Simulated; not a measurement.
## Molecular dynamics of C2H10BSi (part 1 of 4)

C2H10BSi, multiplicity 2, computed with UKS PBE/def2-SVP.

It belongs to a series of runs on one base structure; here: dynamics from the highest image of the converged band. Figures and captions count atoms from 1; the log counts them from 0 in places.

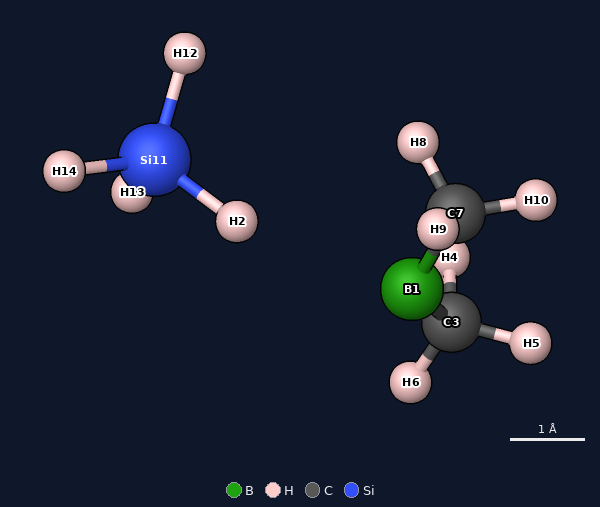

Figure 1. The input geometry (ball-and-stick view, seen at a tilt; atoms are numbered from 1 in the order of the input). Bond lengths as drawn: B–C 1.56 Å, C–H 1.11 to 1.12 Å and H–Si 1.50 to 1.51 Å.

Input
```yaml
crystal:
  periodic: [false, false, false]
  atoms:
    - { symbol: B, position_ang: [-0.017662, 0.626276, -0.599836] }
    - { symbol: H, position_ang: [0.008737, 0.460751, 2.031096] }
    - { symbol: C, position_ang: [1.402037, 0.096412, -0.951934] }
    - { symbol: H, position_ang: [1.498462, -0.924971, -0.511524] }
    - { symbol: H, position_ang: [1.512243, -0.044829, -2.052594] }
    - { symbol: H, position_ang: [2.253563, 0.700406, -0.581071] }
    - { symbol: C, position_ang: [-1.412494, 0.098885, -1.041334] }
    - { symbol: H, position_ang: [-1.742994, -0.587297, -0.224717] }
    - { symbol: H, position_ang: [-2.196093, 0.881611, -1.101636] }
    - { symbol: H, position_ang: [-1.413814, -0.497063, -1.983588] }
    - { symbol: Si, position_ang: [0.023857, -0.067679, 3.446594] }
    - { symbol: H, position_ang: [-0.735142, -1.365213, 3.50896] }
    - { symbol: H, position_ang: [1.44227, -0.306333, 3.884976] }
    - { symbol: H, position_ang: [-0.622968, 0.928945, 4.367308] }
magnetization:
  spin_polarized: true
  initial_magnetization: 1
basis:
  gaussian: { orbitals: def2-SVP }
hamiltonian:
  xc: pbe
md:
  timestep: 0.5
  n_steps: 200
  ensemble: nve
  temperature: 100.0
  initial_velocities: maxwell_boltzmann
  seed: 4707
```

Hardware: 4 threads of Arm Neoverse V2, 24 GiB of memory available, shared host.

Command:
```bash
dft run input.yaml --threads 4 --pin off --max-ram 5120MiB --backend cpu --events-out ev --progress --plain --runs-dir out
```

What the program printed
```
Engine: dft, aarch64-unknown-linux-gnu
Functional definition: PBE
  parameter kappa = 0.804
  parameter beta = 0.06672455060314922
  exchange = pbe_x(kappa = kappa, mu = beta*pi^2/3)
  correlation = pbe_c(beta = beta)
1246 factors; their error is unknown
mean field evaluation 1: about -10763.7026 eV, gradient 4.7e1 eV
mean field evaluation 2: about -10752.5705 eV, gradient 6.2e1 eV
mean field evaluation 4: about -10775.1110 eV, gradient 1.5e0 eV
mean field evaluation 8: about -10775.1238 eV, gradient 1.8e-2 eV
mean field evaluation 16: about -10775.0630 eV, gradient 4.5e-5 eV
mean field -10775.06296668 eV, -395.9762604256 hartree, gradient 4.5e-5 eV, S^2 0.751825; 0 other end points of the search recorded, 0 dependent functions left out
the calculation of the forces begins
reference -10775.06301115 eV, -395.9762620597 hartree; 21, 20 occupied and 89, 90 virtual orbitals, 1246 factors
md step     0: t =     0.00 fs  T =   100.0 K  F+E_penalty+E_count = -10775.06296668 eV  E_kin = 0.155112 eV  conserved = -10774.90785469 eV  (29 SCF iters)
these checks for a lower state are left out or cut short: starts, cluster_reference, orbital_swaps, neighbouring_geometries, increment
1246 factors; their error is unknown
mean field -10775.06121322 eV, -395.9761959870 hartree, gradient 2.9e-5 eV, S^2 0.751827; 0 other end points of the search recorded, 0 dependent functions left out
the calculation of the forces begins
reference -10775.06125765 eV, -395.9761976200 hartree; 21, 20 occupied and 89, 90 virtual orbitals, 1246 factors
md step     1: t =     0.50 fs  T =    98.9 K  F+E_penalty+E_count = -10775.06121322 eV  E_kin = 0.153372 eV  conserved = -10774.90784088 eV  (25 SCF iters)
[... from here on the SCF iterations and repeated set-up lines of each step are left out, up to the last step ...]
md step     2: t =     1.00 fs  T =    95.7 K  F+E_penalty+E_count = -10775.05623196 eV  E_kin = 0.148430 eV  conserved = -10774.90780212 eV  (25 SCF iters)
md step     3: t =     1.50 fs  T =    90.8 K  F+E_penalty+E_count = -10775.04863355 eV  E_kin = 0.140886 eV  conserved = -10774.90774730 eV  (26 SCF iters)
md step     4: t =     2.00 fs  T =    84.8 K  F+E_penalty+E_count = -10775.03928246 eV  E_kin = 0.131594 eV  conserved = -10774.90768853 eV  (25 SCF iters)
md step     5: t =     2.50 fs  T =    78.3 K  F+E_penalty+E_count = -10775.02910704 eV  E_kin = 0.121469 eV  conserved = -10774.90763765 eV  (25 SCF iters)
md step     6: t =     3.00 fs  T =    71.8 K  F+E_penalty+E_count = -10775.01891434 eV  E_kin = 0.111311 eV  conserved = -10774.90760314 eV  (25 SCF iters)
md step     7: t =     3.50 fs  T =    65.5 K  F+E_penalty+E_count = -10775.00926168 eV  E_kin = 0.101675 eV  conserved = -10774.90758635 eV  (26 SCF iters)
md step     8: t =     4.00 fs  T =    59.9 K  F+E_penalty+E_count = -10775.00042394 eV  E_kin = 0.092839 eV  conserved = -10774.90758449 eV  (26 SCF iters)
md step     9: t =     4.50 fs  T =    54.7 K  F+E_penalty+E_count = -10774.99244544 eV  E_kin = 0.084856 eV  conserved = -10774.90758928 eV  (26 SCF iters)
md step    10: t =     5.00 fs  T =    50.1 K  F+E_penalty+E_count = -10774.98525767 eV  E_kin = 0.077665 eV  conserved = -10774.90759256 eV  (25 SCF iters)
md step    11: t =     5.50 fs  T =    45.9 K  F+E_penalty+E_count = -10774.97880676 eV  E_kin = 0.071218 eV  conserved = -10774.90758921 eV  (25 SCF iters)
md step    12: t =     6.00 fs  T =    42.3 K  F+E_penalty+E_count = -10774.97314578 eV  E_kin = 0.065569 eV  conserved = -10774.90757694 eV  (25 SCF iters)
md step    13: t =     6.50 fs  T =    39.3 K  F+E_penalty+E_count = -10774.96846799 eV  E_kin = 0.060910 eV  conserved = -10774.90755806 eV  (26 SCF iters)
md step    14: t =     7.00 fs  T =    37.1 K  F+E_penalty+E_count = -10774.96506998 eV  E_kin = 0.057532 eV  conserved = -10774.90753830 eV  (25 SCF iters)
md step    15: t =     7.50 fs  T =    35.9 K  F+E_penalty+E_count = -10774.96326232 eV  E_kin = 0.055738 eV  conserved = -10774.90752474 eV  (24 SCF iters)
md step    16: t =     8.00 fs  T =    35.9 K  F+E_penalty+E_count = -10774.96325869 eV  E_kin = 0.055735 eV  conserved = -10774.90752337 eV  (24 SCF iters)
md step    17: t =     8.50 fs  T =    37.1 K  F+E_penalty+E_count = -10774.96508168 eV  E_kin = 0.057545 eV  conserved = -10774.90753703 eV  (24 SCF iters)
md step    18: t =     9.00 fs  T =    39.3 K  F+E_penalty+E_count = -10774.96851678 eV  E_kin = 0.060953 eV  conserved = -10774.90756334 eV  (24 SCF iters)
md step    19: t =     9.50 fs  T =    42.3 K  F+E_penalty+E_count = -10774.97313865 eV  E_kin = 0.065540 eV  conserved = -10774.90759857 eV  (24 SCF iters)
md step    20: t =    10.00 fs  T =    45.6 K  F+E_penalty+E_count = -10774.97839224 eV  E_kin = 0.070758 eV  conserved = -10774.90763374 eV  (25 SCF iters)
md step    21: t =    10.50 fs  T =    49.0 K  F+E_penalty+E_count = -10774.98372298 eV  E_kin = 0.076062 eV  conserved = -10774.90766115 eV  (25 SCF iters)
md step    22: t =    11.00 fs  T =    52.2 K  F+E_penalty+E_count = -10774.98870127 eV  E_kin = 0.081027 eV  conserved = -10774.90767441 eV  (25 SCF iters)
md step    23: t =    11.50 fs  T =    55.1 K  F+E_penalty+E_count = -10774.99311214 eV  E_kin = 0.085439 eV  conserved = -10774.90767278 eV  (30 SCF iters)
md step    24: t =    12.00 fs  T =    57.6 K  F+E_penalty+E_count = -10774.99697196 eV  E_kin = 0.089312 eV  conserved = -10774.90766006 eV  (25 SCF iters)
md step    25: t =    12.50 fs  T =    59.8 K  F+E_penalty+E_count = -10775.00047039 eV  E_kin = 0.092827 eV  conserved = -10774.90764379 eV  (25 SCF iters)
md step    26: t =    13.00 fs  T =    62.0 K  F+E_penalty+E_count = -10775.00385312 eV  E_kin = 0.096221 eV  conserved = -10774.90763231 eV  (25 SCF iters)
md step    27: t =    13.50 fs  T =    64.2 K  F+E_penalty+E_count = -10775.00728767 eV  E_kin = 0.099654 eV  conserved = -10774.90763333 eV  (26 SCF iters)
md step    28: t =    14.00 fs  T =    66.5 K  F+E_penalty+E_count = -10775.01075458 eV  E_kin = 0.103106 eV  conserved = -10774.90764874 eV  (26 SCF iters)
md step    29: t =    14.50 fs  T =    68.6 K  F+E_penalty+E_count = -10775.01401261 eV  E_kin = 0.106337 eV  conserved = -10774.90767542 eV  (26 SCF iters)
md step    30: t =    15.00 fs  T =    70.2 K  F+E_penalty+E_count = -10775.01664674 eV  E_kin = 0.108941 eV  conserved = -10774.90770561 eV  (26 SCF iters)
md step    31: t =    15.50 fs  T =    71.2 K  F+E_penalty+E_count = -10775.01818736 eV  E_kin = 0.110458 eV  conserved = -10774.90772982 eV  (26 SCF iters)
md step    32: t =    16.00 fs  T =    71.3 K  F+E_penalty+E_count = -10775.01826030 eV  E_kin = 0.110520 eV  conserved = -10774.90773995 eV  (26 SCF iters)
md step    33: t =    16.50 fs  T =    70.3 K  F+E_penalty+E_count = -10775.01671760 eV  E_kin = 0.108987 eV  conserved = -10774.90773041 eV  (26 SCF iters)
md step    34: t =    17.00 fs  T =    68.3 K  F+E_penalty+E_count = -10775.01371420 eV  E_kin = 0.106012 eV  conserved = -10774.90770204 eV  (26 SCF iters)
md step    35: t =    17.50 fs  T =    65.8 K  F+E_penalty+E_count = -10775.00970036 eV  E_kin = 0.102040 eV  conserved = -10774.90766014 eV  (26 SCF iters)
md step    36: t =    18.00 fs  T =    63.0 K  F+E_penalty+E_count = -10775.00533906 eV  E_kin = 0.097726 eV  conserved = -10774.90761347 eV  (27 SCF iters)
md step    37: t =    18.50 fs  T =    60.5 K  F+E_penalty+E_count = -10775.00136789 eV  E_kin = 0.093796 eV  conserved = -10774.90757200 eV  (26 SCF iters)
md step    38: t =    19.00 fs  T =    58.6 K  F+E_penalty+E_count = -10774.99844193 eV  E_kin = 0.090898 eV  conserved = -10774.90754439 eV  (25 SCF iters)
md step    39: t =    19.50 fs  T =    57.7 K  F+E_penalty+E_count = -10774.99699713 eV  E_kin = 0.089461 eV  conserved = -10774.90753583 eV  (26 SCF iters)
md step    40: t =    20.00 fs  T =    57.8 K  F+E_penalty+E_count = -10774.99716867 eV  E_kin = 0.089621 eV  conserved = -10774.90754728 eV  (26 SCF iters)
md step    41: t =    20.50 fs  T =    58.8 K  F+E_penalty+E_count = -10774.99878080 eV  E_kin = 0.091207 eV  conserved = -10774.90757385 eV  (26 SCF iters)
md step    42: t =    21.00 fs  T =    60.5 K  F+E_penalty+E_count = -10775.00141389 eV  E_kin = 0.093805 eV  conserved = -10774.90760847 eV  (26 SCF iters)
md step    43: t =    21.50 fs  T =    62.5 K  F+E_penalty+E_count = -10775.00452042 eV  E_kin = 0.096878 eV  conserved = -10774.90764250 eV  (26 SCF iters)
md step    44: t =    22.00 fs  T =    64.4 K  F+E_penalty+E_count = -10775.00756173 eV  E_kin = 0.099893 eV  conserved = -10774.90766845 eV  (27 SCF iters)
md step    45: t =    22.50 fs  T =    66.0 K  F+E_penalty+E_count = -10775.01012540 eV  E_kin = 0.102443 eV  conserved = -10774.90768220 eV  (26 SCF iters)
md step    46: t =    23.00 fs  T =    67.2 K  F+E_penalty+E_count = -10775.01199139 eV  E_kin = 0.104308 eV  conserved = -10774.90768368 eV  (26 SCF iters)
md step    47: t =    23.50 fs  T =    68.0 K  F+E_penalty+E_count = -10775.01313292 eV  E_kin = 0.105456 eV  conserved = -10774.90767673 eV  (31 SCF iters)
md step    48: t =    24.00 fs  T =    68.3 K  F+E_penalty+E_count = -10775.01365753 eV  E_kin = 0.105990 eV  conserved = -10774.90766713 eV  (26 SCF iters)
md step    49: t =    24.50 fs  T =    68.4 K  F+E_penalty+E_count = -10775.01371552 eV  E_kin = 0.106055 eV  conserved = -10774.90766003 eV  (25 SCF iters)
md step    50: t =    25.00 fs  T =    68.2 K  F+E_penalty+E_count = -10775.01341430 eV  E_kin = 0.105755 eV  conserved = -10774.90765887 eV  (26 SCF iters)
md step    51: t =    25.50 fs  T =    67.8 K  F+E_penalty+E_count = -10775.01276998 eV  E_kin = 0.105107 eV  conserved = -10774.90766345 eV  (26 SCF iters)
md step    52: t =    26.00 fs  T =    67.1 K  F+E_penalty+E_count = -10775.01171486 eV  E_kin = 0.104045 eV  conserved = -10774.90766951 eV  (26 SCF iters)
md step    53: t =    26.50 fs  T =    66.1 K  F+E_penalty+E_count = -10775.01015727 eV  E_kin = 0.102485 eV  conserved = -10774.90767178 eV  (26 SCF iters)
md step    54: t =    27.00 fs  T =    64.7 K  F+E_penalty+E_count = -10775.00806300 eV  E_kin = 0.100397 eV  conserved = -10774.90766567 eV  (26 SCF iters)
md step    55: t =    27.50 fs  T =    63.1 K  F+E_penalty+E_count = -10775.00552649 eV  E_kin = 0.097877 eV  conserved = -10774.90764929 eV  (26 SCF iters)
md step    56: t =    28.00 fs  T =    61.4 K  F+E_penalty+E_count = -10775.00280111 eV  E_kin = 0.095177 eV  conserved = -10774.90762426 eV  (26 SCF iters)
md step    57: t =    28.50 fs  T =    59.8 K  F+E_penalty+E_count = -10775.00027514 eV  E_kin = 0.092680 eV  conserved = -10774.90759537 eV  (27 SCF iters)
md step    58: t =    29.00 fs  T =    58.6 K  F+E_penalty+E_count = -10774.99839747 eV  E_kin = 0.090828 eV  conserved = -10774.90756929 eV  (27 SCF iters)
md step    59: t =    29.50 fs  T =    58.0 K  F+E_penalty+E_count = -10774.99757335 eV  E_kin = 0.090021 eV  conserved = -10774.90755272 eV  (27 SCF iters)
md step    60: t =    30.00 fs  T =    58.4 K  F+E_penalty+E_count = -10774.99805927 eV  E_kin = 0.090509 eV  conserved = -10774.90755054 eV  (27 SCF iters)
md step    61: t =    30.50 fs  T =    59.5 K  F+E_penalty+E_count = -10774.99988696 eV  E_kin = 0.092323 eV  conserved = -10774.90756421 eV  (27 SCF iters)
md step    62: t =    31.00 fs  T =    61.4 K  F+E_penalty+E_count = -10775.00284010 eV  E_kin = 0.095249 eV  conserved = -10774.90759126 eV  (27 SCF iters)
md step    63: t =    31.50 fs  T =    63.7 K  F+E_penalty+E_count = -10775.00649289 eV  E_kin = 0.098867 eV  conserved = -10774.90762577 eV  (27 SCF iters)
md step    64: t =    32.00 fs  T =    66.2 K  F+E_penalty+E_count = -10775.01030351 eV  E_kin = 0.102643 eV  conserved = -10774.90766029 eV  (27 SCF iters)
md step    65: t =    32.50 fs  T =    68.4 K  F+E_penalty+E_count = -10775.01373646 eV  E_kin = 0.106050 eV  conserved = -10774.90768616 eV  (27 SCF iters)
md step    66: t =    33.00 fs  T =    70.1 K  F+E_penalty+E_count = -10775.01638681 eV  E_kin = 0.108688 eV  conserved = -10774.90769840 eV  (26 SCF iters)
md step    67: t =    33.50 fs  T =    71.2 K  F+E_penalty+E_count = -10775.01806331 eV  E_kin = 0.110368 eV  conserved = -10774.90769550 eV  (26 SCF iters)
md step    68: t =    34.00 fs  T =    71.6 K  F+E_penalty+E_count = -10775.01881203 eV  E_kin = 0.111132 eV  conserved = -10774.90768039 eV  (26 SCF iters)
md step    69: t =    34.50 fs  T =    71.7 K  F+E_penalty+E_count = -10775.01887092 eV  E_kin = 0.111211 eV  conserved = -10774.90766003 eV  (25 SCF iters)
md step    70: t =    35.00 fs  T =    71.5 K  F+E_penalty+E_count = -10775.01856620 eV  E_kin = 0.110925 eV  conserved = -10774.90764152 eV  (26 SCF iters)
md step    71: t =    35.50 fs  T =    71.3 K  F+E_penalty+E_count = -10775.01818932 eV  E_kin = 0.110557 eV  conserved = -10774.90763235 eV  (30 SCF iters)
md step    72: t =    36.00 fs  T =    71.1 K  F+E_penalty+E_count = -10775.01788539 eV  E_kin = 0.110249 eV  conserved = -10774.90763625 eV  (25 SCF iters)
md step    73: t =    36.50 fs  T =    70.9 K  F+E_penalty+E_count = -10775.01759528 eV  E_kin = 0.109943 eV  conserved = -10774.90765251 eV  (26 SCF iters)
md step    74: t =    37.00 fs  T =    70.5 K  F+E_penalty+E_count = -10775.01706694 eV  E_kin = 0.109391 eV  conserved = -10774.90767627 eV  (27 SCF iters)
md step    75: t =    37.50 fs  T =    69.8 K  F+E_penalty+E_count = -10775.01593114 eV  E_kin = 0.108231 eV  conserved = -10774.90770017 eV  (27 SCF iters)
md step    76: t =    38.00 fs  T =    68.4 K  F+E_penalty+E_count = -10775.01381650 eV  E_kin = 0.106100 eV  conserved = -10774.90771660 eV  (27 SCF iters)
md step    77: t =    38.50 fs  T =    66.2 K  F+E_penalty+E_count = -10775.01046819 eV  E_kin = 0.102748 eV  conserved = -10774.90772014 eV  (26 SCF iters)
md step    78: t =    39.00 fs  T =    63.3 K  F+E_penalty+E_count = -10775.00583531 eV  E_kin = 0.098127 eV  conserved = -10774.90770857 eV  (27 SCF iters)
md step    79: t =    39.50 fs  T =    59.6 K  F+E_penalty+E_count = -10775.00010565 eV  E_kin = 0.092422 eV  conserved = -10774.90768346 eV  (27 SCF iters)
md step    80: t =    40.00 fs  T =    55.5 K  F+E_penalty+E_count = -10774.99368081 eV  E_kin = 0.086031 eV  conserved = -10774.90764952 eV  (26 SCF iters)
md step    81: t =    40.50 fs  T =    51.2 K  F+E_penalty+E_count = -10774.98710132 eV  E_kin = 0.079489 eV  conserved = -10774.90761224 eV  (26 SCF iters)
md step    82: t =    41.00 fs  T =    47.3 K  F+E_penalty+E_count = -10774.98094898 eV  E_kin = 0.073369 eV  conserved = -10774.90757981 eV  (26 SCF iters)
md step    83: t =    41.50 fs  T =    44.0 K  F+E_penalty+E_count = -10774.97574037 eV  E_kin = 0.068184 eV  conserved = -10774.90755613 eV  (26 SCF iters)
md step    84: t =    42.00 fs  T =    41.5 K  F+E_penalty+E_count = -10774.97185410 eV  E_kin = 0.064311 eV  conserved = -10774.90754340 eV  (25 SCF iters)
md step    85: t =    42.50 fs  T =    39.9 K  F+E_penalty+E_count = -10774.96949475 eV  E_kin = 0.061954 eV  conserved = -10774.90754104 eV  (24 SCF iters)
md step    86: t =    43.00 fs  T =    39.4 K  F+E_penalty+E_count = -10774.96870193 eV  E_kin = 0.061156 eV  conserved = -10774.90754629 eV  (24 SCF iters)
md step    87: t =    43.50 fs  T =    39.9 K  F+E_penalty+E_count = -10774.96939356 eV  E_kin = 0.061838 eV  conserved = -10774.90755542 eV  (25 SCF iters)
md step    88: t =    44.00 fs  T =    41.2 K  F+E_penalty+E_count = -10774.97142462 eV  E_kin = 0.063859 eV  conserved = -10774.90756512 eV  (25 SCF iters)
md step    89: t =    44.50 fs  T =    43.2 K  F+E_penalty+E_count = -10774.97463937 eV  E_kin = 0.067066 eV  conserved = -10774.90757364 eV  (25 SCF iters)
md step    90: t =    45.00 fs  T =    46.0 K  F+E_penalty+E_count = -10774.97889949 eV  E_kin = 0.071318 eV  conserved = -10774.90758125 eV  (25 SCF iters)
md step    91: t =    45.50 fs  T =    49.3 K  F+E_penalty+E_count = -10774.98408002 eV  E_kin = 0.076490 eV  conserved = -10774.90759002 eV  (24 SCF iters)
md step    92: t =    46.00 fs  T =    53.1 K  F+E_penalty+E_count = -10774.99003762 eV  E_kin = 0.082435 eV  conserved = -10774.90760277 eV  (26 SCF iters)
md step    93: t =    46.50 fs  T =    57.3 K  F+E_penalty+E_count = -10774.99656688 eV  E_kin = 0.088945 eV  conserved = -10774.90762173 eV  (25 SCF iters)
md step    94: t =    47.00 fs  T =    61.7 K  F+E_penalty+E_count = -10775.00336625 eV  E_kin = 0.095719 eV  conserved = -10774.90764722 eV  (26 SCF iters)
md step    95: t =    47.50 fs  T =    66.0 K  F+E_penalty+E_count = -10775.01003402 eV  E_kin = 0.102357 eV  conserved = -10774.90767692 eV  (30 SCF iters)
md step    96: t =    48.00 fs  T =    69.9 K  F+E_penalty+E_count = -10775.01610518 eV  E_kin = 0.108399 eV  conserved = -10774.90770661 eV  (26 SCF iters)
md step    97: t =    48.50 fs  T =    73.1 K  F+E_penalty+E_count = -10775.02112306 eV  E_kin = 0.113394 eV  conserved = -10774.90772949 eV  (26 SCF iters)
md step    98: t =    49.00 fs  T =    75.4 K  F+E_penalty+E_count = -10775.02473402 eV  E_kin = 0.116993 eV  conserved = -10774.90774053 eV  (26 SCF iters)
md step    99: t =    49.50 fs  T =    76.7 K  F+E_penalty+E_count = -10775.02677019 eV  E_kin = 0.119033 eV  conserved = -10774.90773707 eV  (26 SCF iters)
md step   100: t =    50.00 fs  T =    77.1 K  F+E_penalty+E_count = -10775.02729652 eV  E_kin = 0.119578 eV  conserved = -10774.90771852 eV  (26 SCF iters)
md step   101: t =    50.50 fs  T =    76.7 K  F+E_penalty+E_count = -10775.02660839 eV  E_kin = 0.118919 eV  conserved = -10774.90768919 eV  (26 SCF iters)
md step   102: t =    51.00 fs  T =    75.8 K  F+E_penalty+E_count = -10775.02516800 eV  E_kin = 0.117512 eV  conserved = -10774.90765579 eV  (26 SCF iters)
md step   103: t =    51.50 fs  T =    74.7 K  F+E_penalty+E_count = -10775.02349928 eV  E_kin = 0.115873 eV  conserved = -10774.90762612 eV  (26 SCF iters)
md step   104: t =    52.00 fs  T =    73.8 K  F+E_penalty+E_count = -10775.02206524 eV  E_kin = 0.114458 eV  conserved = -10774.90760709 eV  (25 SCF iters)
```

Cost: the PBE/def2-SVP dynamics run behind this (14 atoms in its input) needed 5.1 min of wall time on 4 threads of Arm Neoverse V2. The machine was shared, so the time is rough. The program was a development build.
